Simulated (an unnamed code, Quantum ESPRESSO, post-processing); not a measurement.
# Gate doping of 1T-SrClBr, 1 layer, part 5 of 7

How rigid are the bands of 1T-SrClBr, 1 layer under field-effect doping?

Quantum ESPRESSO 7.5; plane-wave DFT, LDA, GBRV ultrasoft pseudopotentials; geometry by the unnamed code with PAW datasets.

So far. Step 7 (SCF with pw.x: charge 0.0296 e against a gate): The run needed 13 iterations to bring the estimated error under 1e-07 Ry. Step 8 (Valence density): The density integrates to 23.970 electrons, as the 23.97 of the input ask.

## (12) Valence density

File g2.rho.in:

```
&inputpp
  prefix = 'g2'
  outdir = './out'
  filplot = 'g2.rho.dat'
  plot_num = 0
/
```

Run with:

```console
$ OMP_NUM_THREADS=1 mpirun -n 4 pp.x -in g2.rho.in > g2.rho.out
```

This step gave:

| Item | Value |
| --- | --- |
| electrons by integration | 23.91 e |

## (13) Electrostatic potential

plot_num = 11 writes the bare and Hartree potential. It leaves out exchange and correlation, which fade slowly, so it flattens close to the surface.

File g2.pot.in:

```
&inputpp
  prefix = 'g2'
  outdir = './out'
  filplot = 'g2.pot.dat'
  plot_num = 11
/
```

Run with:

```console
$ OMP_NUM_THREADS=1 mpirun -n 4 pp.x -in g2.pot.in > g2.pot.out
```

## (14) Band structure: charge 0.0888 e against a gate

File g2.bands.in:

```
&control
  prefix = 'g2.bands'
  outdir = './out'
  pseudo_dir = './pseudo'
  calculation = 'bands'
  tefield = .true.
  dipfield = .true.
  gate = .true.
/
&system
  ibrav = 0
  nat = 3
  ntyp = 3
  ecutwfc = 40
  ecutrho = 200
  occupations = 'smearing'
  smearing = 'fd'
  degauss = 0.004
  edir = 3
  emaxpos = 0.214827
  eopreg = 0.01
  eamp = 0.0
  zgate = 0.226827
  block = .true.
  block_1 = 0.148611
  block_2 = 0.305044
  block_height = 2.0
  tot_charge = 0.0888
  nbnd = 18
/
&electrons
  conv_thr = 1e-07
  mixing_beta = 0.4
  electron_maxstep = 120
  mixing_mode = 'local-TF'
/
ATOMIC_SPECIES
  Br  79.9040  br_lda_v1.4.uspp.F.UPF
  Sr  87.6200  sr_lda_v1.uspp.F.UPF
  Cl  35.4500  cl_lda_v1.4.uspp.F.UPF
CELL_PARAMETERS angstrom
  4.51830400455437 -0.00000000000000 0.00000000000000
  -2.25915200227719 3.91296604996505 0.00000000000000
  0.00000000000000 0.00000000000000 25.57012226010000
ATOMIC_POSITIONS crystal
  Br  0.666666666667 0.333333333333 0.442175475011
  Sr  -0.000000000000 -0.000000000000 0.505378900399
  Cl  0.333333333333 0.666666666667 0.558326433491
K_POINTS crystal_b
4
  0.0000000000 0.0000000000 0.0000000000 14
  0.5000000000 0.0000000000 0.0000000000 14
  0.3333333333 0.3333333333 0.0000000000 14
  0.0000000000 0.0000000000 0.0000000000 1
```

Run with:

```console
$ cp -r out/g2.save out/g2.bands.save
$ cp out/g2.xml out/g2.bands.xml
$ OMP_NUM_THREADS=1 mpirun -n 4 pw.x -nk 4 -in g2.bands.in > g2.bands.out
```

The log of the run:

```text
[banner, memory and clock lines left out]
Program PWSCF v.7.5 starts
[citation notice left out]

[...]
Message from routine setup:
[...]
bravais-lattice index     =            0
     lattice parameter (alat)  =       8.5384  a.u.
     unit-cell volume          =    3050.7803 (a.u.)^3
     number of atoms/cell      =            3
     number of atomic types    =            3
     number of electrons       =        23.91
     number of Kohn-Sham states=           18
     kinetic-energy cutoff     =      40.0000  Ry
     charge density cutoff     =     200.0000  Ry
     Exchange-correlation=  SLA  PZ   NOGX NOGC
                           (   1   1   0   0   0   0   0)

[...]
PseudoPot. # 1 for Br read from file:
     ./pseudo/br_lda_v1.4.uspp.F.UPF
     Pseudo is Ultrasoft + core correction, Zval =  7.0
     Generated by new atomic code, or converted to UPF format
     Using radial grid of  879 points,  6 beta functions with:
                l(1) =   0
                l(2) =   0
                l(3) =   1
                l(4) =   1
                l(5) =   2
                l(6) =   2
     Q(r) pseudized with  8 coefficients,  rinner =    1.100   1.100   1.100
                                                       1.100   1.100

     PseudoPot. # 2 for Sr read from file:
     ./pseudo/sr_lda_v1.uspp.F.UPF
     Pseudo is Ultrasoft + core correction, Zval = 10.0
     Generated by new atomic code, or converted to UPF format
     Using radial grid of  883 points,  6 beta functions with:
                l(1) =   0
                l(2) =   0
                l(3) =   1
                l(4) =   1
                l(5) =   2
                l(6) =   2
     Q(r) pseudized with  6 coefficients,  rinner =    1.400   1.400   1.400
                                                       1.400   1.400

     PseudoPot. # 3 for Cl read from file:
     ./pseudo/cl_lda_v1.4.uspp.F.UPF
     Pseudo is Ultrasoft + core correction, Zval =  7.0
     Generated by new atomic code, or converted to UPF format
     Using radial grid of  909 points,  6 beta functions with:
                l(1) =   0
                l(2) =   0
                l(3) =   1
                l(4) =   1
                l(5) =   2
                l(6) =   2
     Q(r) pseudized with  8 coefficients,  rinner =    1.300   1.300   1.300
                                                       1.300   1.300

     atomic species   valence    mass     pseudopotential
     Br                7.00    79.90400     Br( 1.00)
     Sr               10.00    87.62000     Sr( 1.00)
     Cl                7.00    35.45000     Cl( 1.00)

      6 Sym. Ops. (no inversion) found

                                    s                        frac. trans.

      isym =  1     identity

 cryst.   s( 1) = (     1          0          0      )
                  (     0          1          0      )
                  (     0          0          1      )

 cart.    s( 1) = (  1.0000000  0.0000000  0.0000000 )
                  (  0.0000000  1.0000000  0.0000000 )
                  (  0.0000000  0.0000000  1.0000000 )

      isym =  2     120 deg rotation - cryst. axis [0,0,1]

 cryst.   s( 2) = (     0          1          0      )
                  (    -1         -1          0      )
                  (     0          0          1      )

 cart.    s( 2) = ( -0.5000000 -0.8660254  0.0000000 )
                  (  0.8660254 -0.5000000  0.0000000 )
                  (  0.0000000  0.0000000  1.0000000 )

      isym =  3     120 deg rotation - cryst. axis [0,0,-1]

 cryst.   s( 3) = (    -1         -1          0      )
                  (     1          0          0      )
                  (     0          0          1      )

 cart.    s( 3) = ( -0.5000000  0.8660254  0.0000000 )
                  ( -0.8660254 -0.5000000  0.0000000 )
                  (  0.0000000  0.0000000  1.0000000 )

      isym =  4     inv. 180 deg rotation - cart. axis [1,0,0]

 cryst.   s( 4) = (    -1          0          0      )
                  (     1          1          0      )
                  (     0          0          1      )

 cart.    s( 4) = ( -1.0000000 -0.0000000  0.0000000 )
                  (  0.0000000  1.0000000  0.0000000 )
                  (  0.0000000  0.0000000  1.0000000 )

      isym =  5     inv. 180 deg rotation - cryst. axis [0,1,0]

 cryst.   s( 5) = (     1          1          0      )
                  (     0         -1          0      )
                  (     0          0          1      )

 cart.    s( 5) = (  0.5000000  0.8660254  0.0000000 )
                  (  0.8660254 -0.5000000  0.0000000 )
                  (  0.0000000  0.0000000  1.0000000 )

      isym =  6     inv. 180 deg rotation - cryst. axis [1,1,0]

 cryst.   s( 6) = (     0         -1          0      )
                  (    -1          0          0      )
                  (     0          0          1      )

 cart.    s( 6) = (  0.5000000 -0.8660254  0.0000000 )
                  ( -0.8660254 -0.5000000  0.0000000 )
                  (  0.0000000  0.0000000  1.0000000 )

[...]
number of k points=    43  Fermi-Dirac smearing, width (Ry)=  0.0040
[...]
Dense  grid:   145591 G-vectors     FFT dimensions: (  40,  40, 225)

     Smooth grid:   104331 G-vectors     FFT dimensions: (  36,  36, 200)

     Adding charged plate to compensate the charge of the system - add_gatefield
     see PRB 89, 245406 (2014), works only for 2D systems perpendicular to z
                                i.e. 3rd lattice vector is (0,0,c)

        prefactor of the potential in [Ha a.u.]:     0.008837
               position of the gate within cell:     0.22683
         ion-gate + gate-gate contribution to the total energy:     4.063900
                         gate-gate contribution:     0.006320

        Adding potential to prevent charge spilling into region of the gate
        Potential is linearly increased and decreased within the first/last eopreg of block_size
        block_size =  0.15643 in units of unit cell length
        block_height =  2.00000 in Ry

     The potential is recalculated from file :
     ./out/g2.bands.save/charge-density

     negative rho (up, down):  8.011E-02 0.000E+00

     Adding external electric field

     Computed dipole along edir(3) :
        Elec. dipole         -1.0336 Ry au,         -2.6271 Debye
        Ion. dipole          -1.0300 Ry au,         -2.6179 Debye
        Dipole                0.8797 Ry au,          2.2361 Debye
        Dipole field          0.0036 Ry au,

        Potential amp.       -0.3467 Ry
        Total length         47.8373 bohr

     Starting wfcs are   21 randomized atomic wfcs

     Band Structure Calculation
     Davidson diagonalization with overlap

     Computing kpt #:     1  of    11 on this pool

     Computing kpt #:     2  of    11 on this pool

     Computing kpt #:     3  of    11 on this pool

     Computing kpt #:     4  of    11 on this pool

     Computing kpt #:     5  of    11 on this pool

     Computing kpt #:     6  of    11 on this pool

     Computing kpt #:     7  of    11 on this pool

     Computing kpt #:     8  of    11 on this pool

     Computing kpt #:     9  of    11 on this pool

     Computing kpt #:    10  of    11 on this pool

     Computing kpt #:    11  of    11 on this pool

     ethr =  4.18E-10,  avg # of iterations = 70.3

     End of band structure calculation

          k = 0.0000 0.0000 0.0000 ( 13135 PWs)   bands (ev):

   -38.6573 -20.8877 -20.6657 -20.6657 -18.6854 -18.0263  -7.4654  -7.2494
    -7.2494  -6.0562  -5.9564  -5.9564  -0.9001   0.2500   0.2500   0.6621
     1.1360   1.3819

          k = 0.0357 0.0206 0.0000 ( 13097 PWs)   bands (ev):

   -38.6572 -20.8862 -20.6706 -20.6661 -18.6803 -18.0278  -7.4624  -7.2545
    -7.2477  -6.0543  -5.9685  -5.9602  -0.8719   0.2240   0.2648   0.6800
     1.1291   1.3959

[...]
```

Read from the output:

```
valence top, on the run's zero       : -5.951 eV
conduction bottom, on the run's zero : -0.9001 eV
gap by band count                    : 5.051 eV
```

Band numbers count within the set of bands kept for display. The electronic bands at the labelled points (eV, zero at the Fermi level; v1 is the highest filled band, c1 the lowest empty one):

```csv
point,v4,v3,v2,v1,c1,c2,c3,c4
Γ,-1.42,-0.23,-0.13,-0.13,4.93,6.08,6.08,6.49
M,-1.30,-0.66,-0.38,-0.26,5.30,6.79,7.38,7.54
K,-1.27,-0.65,-0.53,-0.31,6.21,6.24,6.64,7.93
Γ,-1.42,-0.23,-0.13,-0.13,4.93,6.08,6.08,6.49
```

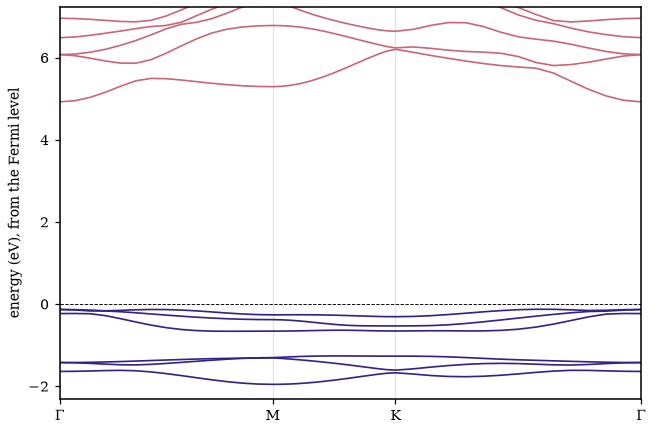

Electronic bands along the path; lines of filled and empty bands in two colours.

Along this path the valence top lies between K and Γ and the conduction bottom at Γ.

## (15) Induced charge

Planar mean against z:

```
z (Å)  planar mean (e/Å³)
    6             -8.9e-8
    8             -2.9e-5
   10            -0.00232
   12             -6.3e-4
   14             -1.1e-4
   16             -1.0e-5
   18              1.2e-8
```

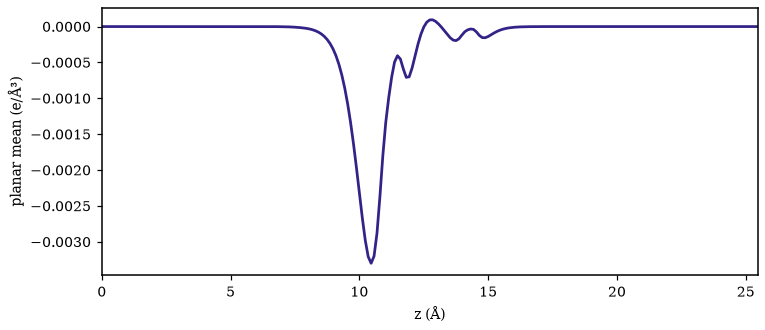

Planar mean against z.

Table of running integral, electrons below z by z:

| z (Å) | running integral, electrons below z (e/Å²) |
| --- | --- |
| 5.0 | 0 |
| 7.5 | -3.5e-6 |
| 10.0 | -0.00138 |
| 12.5 | -0.00480 |
| 15.0 | -0.00497 |
| 17.5 | -0.00502 |
| 20.0 | -0.00502 |
| 22.5 | -0.00502 |
| 25.0 | -0.00502 |

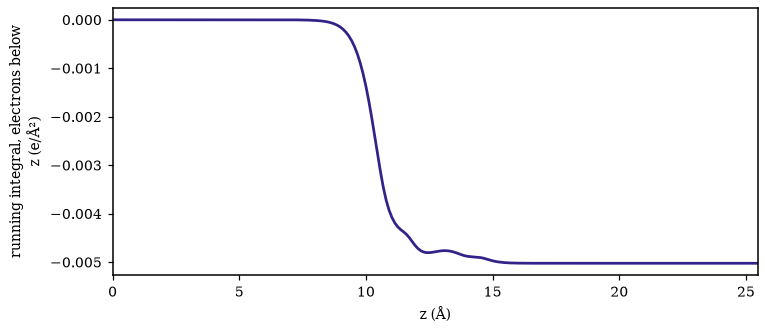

Running integral, electrons below z, plotted against z.

## (16) Ground state: charge 0.1775 e against a gate

File g3.in:

```
&control
  prefix = 'g3'
  outdir = './out'
  pseudo_dir = './pseudo'
  calculation = 'scf'
  tprnfor = .true.
  tefield = .true.
  dipfield = .true.
  gate = .true.
/
&system
  ibrav = 0
  nat = 3
  ntyp = 3
  ecutwfc = 40
  ecutrho = 200
  occupations = 'smearing'
  smearing = 'fd'
  degauss = 0.004
  edir = 3
  emaxpos = 0.214827
  eopreg = 0.01
  eamp = 0.0
  zgate = 0.226827
  block = .true.
  block_1 = 0.148611
  block_2 = 0.305044
  block_height = 2.0
  tot_charge = 0.1775
  nbnd = 18
/
&electrons
  conv_thr = 1e-07
  mixing_beta = 0.4
  electron_maxstep = 120
  mixing_mode = 'local-TF'
  startingpot = 'file'
/
ATOMIC_SPECIES
  Br  79.9040  br_lda_v1.4.uspp.F.UPF
  Sr  87.6200  sr_lda_v1.uspp.F.UPF
  Cl  35.4500  cl_lda_v1.4.uspp.F.UPF
CELL_PARAMETERS angstrom
  4.51830400455437 -0.00000000000000 0.00000000000000
  -2.25915200227719 3.91296604996505 0.00000000000000
  0.00000000000000 0.00000000000000 25.57012226010000
ATOMIC_POSITIONS crystal
  Br  0.666666666667 0.333333333333 0.442175475011
  Sr  -0.000000000000 -0.000000000000 0.505378900399
  Cl  0.333333333333 0.666666666667 0.558326433491
K_POINTS automatic
  12 12 1 0 0 0
```

Run with:

```console
$ cp -r out/g2.save out/g3.save
$ OMP_NUM_THREADS=1 mpirun -n 4 pw.x -nk 4 -in g3.in > g3.out
```

The log of the run:

```text
[banner, memory and clock lines left out]
Program PWSCF v.7.5 starts
[...]
Message from routine setup:
[...]
number of electrons       =        23.82
     number of Kohn-Sham states=           18
     kinetic-energy cutoff     =      40.0000  Ry
     charge density cutoff     =     200.0000  Ry
[...]
number of k points=    19  Fermi-Dirac smearing, width (Ry)=  0.0040
[...]
Dense  grid:   145591 G-vectors     FFT dimensions: (  40,  40, 225)
[...]
The initial density is read from file :
[...]
negative rho (up, down):  7.981E-02 0.000E+00
[...]
Starting wfcs are   21 randomized atomic wfcs
[...]
negative rho (up, down):  8.055E-02 0.000E+00
[...]
estimated scf accuracy    <       0.05025978 Ry
[...]
negative rho (up, down):  8.390E-02 0.000E+00
[...]
estimated scf accuracy    <       0.03391034 Ry
[...]
negative rho (up, down):  8.412E-02 0.000E+00
[...]
estimated scf accuracy    <       0.00505739 Ry
[...]
negative rho (up, down):  8.443E-02 0.000E+00
[...]
estimated scf accuracy    <       0.00122386 Ry
[...]
negative rho (up, down):  8.366E-02 0.000E+00
[...]
estimated scf accuracy    <       0.00034303 Ry
[...]
negative rho (up, down):  8.234E-02 0.000E+00
[...]
estimated scf accuracy    <       0.00018687 Ry
[...]
negative rho (up, down):  7.983E-02 0.000E+00
[...]
estimated scf accuracy    <       0.00013557 Ry
[...]
negative rho (up, down):  8.041E-02 0.000E+00
[...]
estimated scf accuracy    <       0.00007520 Ry
[...]
negative rho (up, down):  8.042E-02 0.000E+00
[...]
estimated scf accuracy    <       0.00004944 Ry
[...]
negative rho (up, down):  8.039E-02 0.000E+00
[...]
estimated scf accuracy    <       0.00001416 Ry
[...]
negative rho (up, down):  8.046E-02 0.000E+00
[...]
estimated scf accuracy    <       0.00000482 Ry
[...]
negative rho (up, down):  8.022E-02 0.000E+00
[...]
estimated scf accuracy    <       0.00000149 Ry
[...]
negative rho (up, down):  8.012E-02 0.000E+00
[...]
Total length         47.8373 bohr
[...]
estimated scf accuracy    <       0.00000044 Ry
[...]
negative rho (up, down):  8.011E-02 0.000E+00
[...]
Computed dipole along edir(3) :
[...]
Dipole                1.6921 Ry au,          4.3009 Debye
        Dipole field          0.0070 Ry au,
        Potential amp.       -0.6668 Ry
        Total length         47.8373 bohr
[...]
the Fermi energy is    -6.2179 ev
!    total energy              =    -143.53050483 Ry
     estimated scf accuracy    <       0.00000005 Ry
     smearing contrib. (-TS)   =      -0.00245731 Ry
     internal energy E=F+TS    =    -143.52804752 Ry
[...]
one-electron contribution =    -661.75397328 Ry
     hartree contribution      =     329.62257273 Ry
     xc contribution           =     -53.34530470 Ry
     ewald contribution        =     233.78840358 Ry
     electric field correction =       0.01179377 Ry
     gate field correction     =       8.14846039 Ry
     convergence has been achieved in  14 iterations
     negative rho (up, down):  8.011E-02 0.000E+00
[...]
Total force =     0.022429     Total SCF correction =     0.000574
[...]
```

This step gave:

* Fermi energy: -6.218 eV

## (17) Density by pp.x

File g3.rho.in:

```
&inputpp
  prefix = 'g3'
  outdir = './out'
  filplot = 'g3.rho.dat'
  plot_num = 0
/
```

Run with:

```console
$ OMP_NUM_THREADS=1 mpirun -n 4 pp.x -in g3.rho.in > g3.rho.out
```

Read from the output:

- electrons by integration: 23.82 e

## (18) Electrostatic potential

File g3.pot.in:

```
&inputpp
  prefix = 'g3'
  outdir = './out'
  filplot = 'g3.pot.dat'
  plot_num = 11
/
```

Run with:

```console
$ OMP_NUM_THREADS=1 mpirun -n 4 pp.x -in g3.pot.in > g3.pot.out
```

Each curve counts from the Fermi level of its own run.

The potential energy (1.7×10¹³ holes per cm²) oscillates, so the rows of the table below give means over windows of 2.5 Å about each position, cut where the curve ends. Its maxima inside the range that stand out by 2 % of the span (Å: eV): 5.8: 36.5, 11.3: 8.47, 13.6: -1.42. Its minima: 10.8: 3.53, 13.0: -9.34, 14.2: -4.83.

The runs together. Table of potential energy by z; means over each step:

```
z (Å)  1.7×10¹³ holes per cm² (eV)  5.0×10¹³ holes per cm² (eV)  1.00×10¹⁴ holes per cm² (eV)
  0.0                         7.41                         7.38                          7.30
  2.5                         7.41                         7.38                          7.30
  5.0                         33.1                         33.8                          34.8
  7.5                         24.2                         26.1                          28.9
 10.0                         6.95                         7.43                          8.12
 12.5                        -1.93                        -1.90                         -1.91
 15.0                         2.63                         2.61                          2.54
 17.5                         7.40                         7.37                          7.30
 20.0                         7.41                         7.38                          7.30
 22.5                         7.41                         7.38                          7.30
 25.0                         7.41                         7.38                          7.30
```

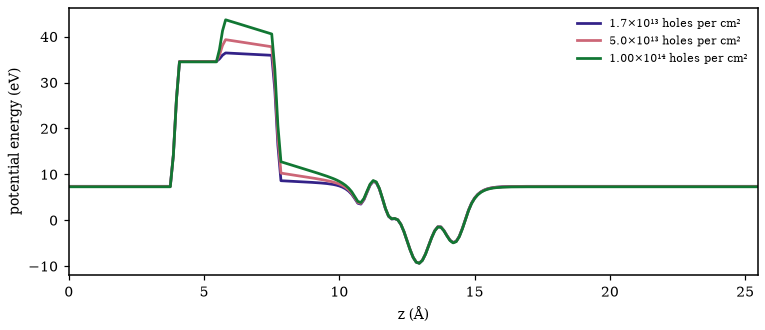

Potential energy against z.

(Part 5 of 7 ends here.)

[Logs are printed without paths, hosts, clocks, repeated set-up lines and the standing remarks that a program may print on its own settings, such as how far it seeks lower states.]

[Hosts, paths, dates, database ids (printed as entryN), source tags and the programs' standing remarks are cut or masked in the printed files.]

[Maps of the electrostatic potential energy from the unnamed code leave out the sawtooth potential of an applied field or a dipole correction, so their vacuum need not be flat; planar profiles and work functions include it.]
